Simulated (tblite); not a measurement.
**SiP2H5F (SMILES F[SiH](P)P): GFN1-xTB**

Aim: the energy difference between two shapes of SiP2H5F at GFN1-xTB, from 2 runs. Input form: a Python script.

The results are computed with tblite 0.8.0.

20 further runs of the same task are left out: 20 set aside as unsound or not needed.

## 1. The system as given

The species is SiP2H5F (9 atoms), meant as a singlet with charge 0. As SMILES, `F[SiH](P)P`. The shape was relaxed beforehand at GFN1-xTB. This is one conformer, not always the lowest.

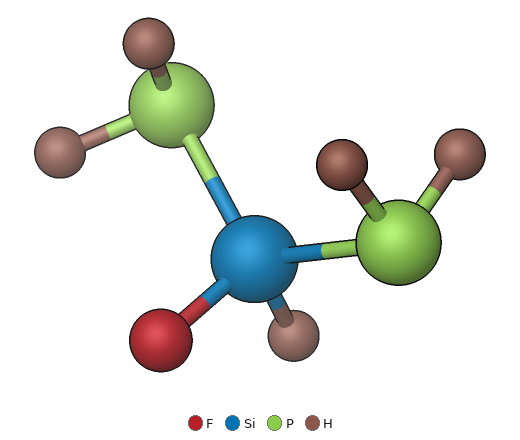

Viewed from a chosen angle; fluorine red, silicon blue, phosphorus green, hydrogen brown.

## 2. The harmonic vibrations at GFN1-xTB

File start.xyz:

```xyz
9
start geometry
F     -0.828508     0.791160    -1.638800
Si    -0.127015    -0.284419    -0.668645
P      1.872792     0.417085     0.057204
P     -1.758015    -0.914424     0.716802
H      0.122422    -1.382457    -1.602015
H      1.391173     1.370439     0.959268
H      2.052120     1.366263    -0.951241
H     -0.966692    -1.610092     1.631841
H     -1.758267     0.246445     1.495597
```

File job.py:

```python
import json
import numpy as np
from tblite.interface import Calculator
from tblite.interface import symbols_to_numbers
from ase.data import atomic_masses

symbols = list(map(str, np.loadtxt("start.xyz", skiprows=2, usecols=0, dtype=str, ndmin=1)))
numbers = np.array(symbols_to_numbers(symbols))
positions = np.loadtxt("start.xyz", skiprows=2, usecols=(1, 2, 3), ndmin=2) / 0.5291772

calculator = Calculator("GFN1-xTB", numbers, positions, charge=0, uhf=0)
calculator.set("verbosity", 0)
calculator.set("accuracy", 0.01)
res = calculator.singlepoint()
h = 0.005  # bohr
n = positions.size
H, D = np.zeros((n, n)), np.zeros((n, 3))
for a in range(n):
    g, d = [], []
    for sign in (1, -1):
        x = positions.ravel().copy()
        x[a] += sign * h
        calculator.update(x.reshape(-1, 3))
        y = calculator.singlepoint()
        g.append(y.get('gradient').ravel())
        d.append(y.get('dipole'))
    H[a], D[a] = (g[0] - g[1]) / (2 * h), (d[0] - d[1]) / (2 * h)
mass = np.repeat(atomic_masses[numbers], 3)
H = (H + H.T) / 2 / np.sqrt(np.outer(mass, mass))
# project out translations and rotations
com = positions - atomic_masses[numbers] @ positions / atomic_masses[numbers].sum()
T = [np.tile(v, len(numbers)) for v in np.eye(3)] + [np.cross(com, v).ravel() for v in np.eye(3)]
U, sv, _ = np.linalg.svd((np.array(T) * np.sqrt(mass)).T)
Q = U[:, (sv > 1e-3 * sv.max()).sum():]
w, V = np.linalg.eigh(Q.T @ H @ Q)
freq = np.sign(w) * np.sqrt(np.abs(w)) * 5140.487
inten = (((Q @ V).T / np.sqrt(mass)) @ D) ** 2
inten = inten.sum(axis=1) * 974.88
print(f"E = {res.get('energy'):.8f} Eh, max gradient {np.abs(res.get('gradient')).max():.2e} Eh/bohr")
print("mode   frequency/cm^-1   IR/(km/mol)")
for i, (v, s) in enumerate(zip(freq, inten), 1):
    print(f"{i:4d} {v:14.2f} {s:14.3f}")
zpe = freq[freq > 0].sum() / 2 / 219474.63
print(f"imaginary modes: {(freq < -10).sum()}, zero-point energy {zpe:.6f} Eh = {zpe * 627.5095:.4f} kcal/mol")
out = {k: np.asarray(res.get(k)).tolist() for k in ("energy", "gradient", "charges", "dipole", "orbital-energies", "orbital-occupations")}
out.update(symbols=symbols, positions=(positions * 0.529177210903).tolist(), frequencies=freq.tolist(), intensities=inten.tolist(), zpe=zpe)
json.dump(out, open("results.json", "w"))
```

Command:

```sh
$ python job.py
```

Log:

```text
E = -15.05840687 Eh, max gradient 1.01e-05 Eh/bohr
mode   frequency/cm^-1   IR/(km/mol)
   1          64.86         14.516
   2          97.92          9.384
   3         108.72          2.747
   4         176.53         13.323
   5         185.67         28.746
   6         405.67          7.835
   7         511.60         21.754
   8         545.74         97.636
   9         621.66         64.223
  10         646.18         53.881
  11         681.53         16.245
  12         753.10         81.230
  13         769.28        237.208
  14         792.07        212.562
  15        1152.88         57.162
  16        1154.53         52.231
  17        2124.56        269.127
  18        2247.35        242.510
  19        2251.30        406.974
  20        2290.33        465.658
  21        2294.49        489.123
imaginary modes: 0, zero-point energy 0.045281 Eh = 28.4141 kcal/mol
```

It took 1.4 s on 1 thread of Intel Xeon at 2.50GHz (Skylake/Cascade Lake), shared host.

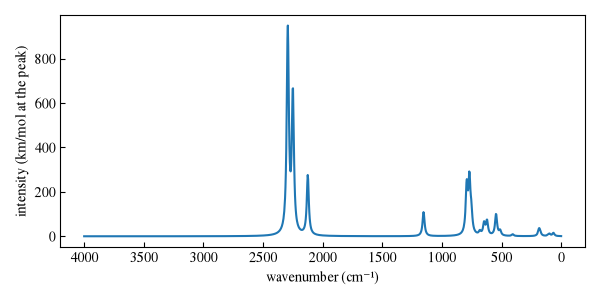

Harmonic infrared spectrum, unscaled, lines broadened by 10 cm⁻¹.

## 3. The distorted shape: energy and forces at GFN1-xTB

File xtb_job.py:

```python
import json
import numpy as np
from tblite.interface import Calculator

symbols = ["F", "Si", "P", "P", "H", "H", "H", "H", "H"]
numbers = np.array([9, 14, 15, 15, 1, 1, 1, 1, 1])
positions = np.array([  # bohr
    [-0.541002, -0.157250, -4.243735],
    [0.637828, -2.183471, -2.271126],
    [4.297377, -0.698070, -0.649438],
    [-2.515785, -3.015631, 0.447812],
    [1.158958, -4.344524, -3.901052],
    [2.281958, 2.943400, 1.577147],
    [4.837517, 0.749951, -2.761396],
    [-1.219867, -4.962332, 1.620614],
    [-1.771063, -1.279464, 2.264481],
])

calculator = Calculator("GFN1-xTB", numbers, positions, charge=0, uhf=0)
calculator.set("verbosity", 0)
calculator.set("accuracy", 0.1)
calculator.add("spin-polarization", 1.0)
result = calculator.singlepoint()

print(f"Energy: {result.get('energy'):.8f} Eh")
eps = np.atleast_2d(result.get("orbital-energies")) * 27.211386
occ = np.atleast_2d(result.get("orbital-occupations"))
filled = occ.sum(axis=0) if eps.shape[0] == 1 else occ[0]
homo = np.nonzero(filled > 0.5)[0].max()
print("  MO   occupation   energy/eV")
for i in range(max(0, homo - 4), min(eps.shape[1], homo + 5)):
    print(f"{i + 1:4d} {filled[i]:10.4f} {eps[0, i]:12.4f}")
mu = result.get("dipole") * 2.541746
print(f"|mu|: {np.linalg.norm(mu):.4f} D, components " + " ".join(f"{c:.4f}" for c in mu))
q = result.get("charges")
g = result.get("gradient")
print("atom     charge      dE/dx        dE/dy        dE/dz   (Eh/bohr)")
for i, s in enumerate(symbols):
    print(f"{s:<2}{i + 1:<3} {q[i]:9.4f} {g[i, 0]:12.7f} {g[i, 1]:12.7f} {g[i, 2]:12.7f}")
print(f"gradient norm {np.linalg.norm(g):.6f} Eh/bohr")
out = {k: np.asarray(result.get(k)).tolist() for k in ("energy", "gradient", "charges", "dipole", "orbital-energies", "orbital-occupations")}
out.update(symbols=symbols, positions=(positions * 0.529177210903).tolist())
json.dump(out, open("results.json", "w"))
```

Command:

```sh
$ python xtb_job.py
```

Log:

```text
Energy: -14.94409640 Eh
  MO   occupation   energy/eV
   9     1.0000     -13.1763
  10     1.0000     -12.5706
  11     1.0000     -11.5187
  12     1.0000     -11.3442
  13     1.0000     -10.6420
  14     0.0000      -8.9073
  15     0.0000      -5.5912
  16     0.0000      -5.2286
  17     0.0000      -4.7132
|mu|: 2.4046 D, components 1.4352 -1.9293 -0.0022
atom     charge      dE/dx        dE/dy        dE/dz   (Eh/bohr)
F 1     -0.2501   -0.0035746    0.0058043   -0.0036911
Si2      0.3412    0.0011738   -0.0127749   -0.0052209
P 3     -0.0163    0.0265283   -0.0290722   -0.0250138
P 4     -0.0662   -0.0011846   -0.0001004    0.0083728
H 5     -0.0589    0.0002511   -0.0002914   -0.0000561
H 6     -0.0771   -0.0201300    0.0410419    0.0265511
H 7      0.0550   -0.0014140   -0.0061629    0.0049085
H 8      0.0317   -0.0009252    0.0043361   -0.0035514
H 9      0.0407   -0.0007248   -0.0027804   -0.0022991
gradient norm 0.073503 Eh/bohr
```

Wall time 0.33 s (1 thread of Intel Xeon at 2.50GHz (Skylake/Cascade Lake), shared host).

## 4. Outcome

At GFN1-xTB:

| quantity | value |
| --- | --- |
| first shape: total energy | -15.05841 Eh |
| first shape: dipole moment | 1.76 D |
| first shape: HOMO energy | -10.43 eV |
| first shape: LUMO energy | -5.64 eV |
| first shape: HOMO–LUMO gap | 4.80 eV |
| first shape: largest force on an atom | 0.001 eV/Å |
| first shape: lowest harmonic wavenumber | 65 cm⁻¹ |
| first shape: highest harmonic wavenumber | 2294 cm⁻¹ |
| first shape: zero-point energy | 118.9 kJ/mol |
| distorted shape: total energy | -14.94410 Eh |
| distorted shape: dipole moment | 2.40 D |
| distorted shape: HOMO energy | -10.64 eV |
| distorted shape: LUMO energy | -8.91 eV |
| distorted shape: HOMO–LUMO gap | 1.73 eV |
| distorted shape: largest force on an atom | 2.718 eV/Å |
| energy change with the atoms displaced | 3.111 eV |

What this shows: With the atoms displaced the energy rises by 3.11 eV (300 kJ/mol). All 21 modes (first shape) are real, so the shape is a minimum at this level.
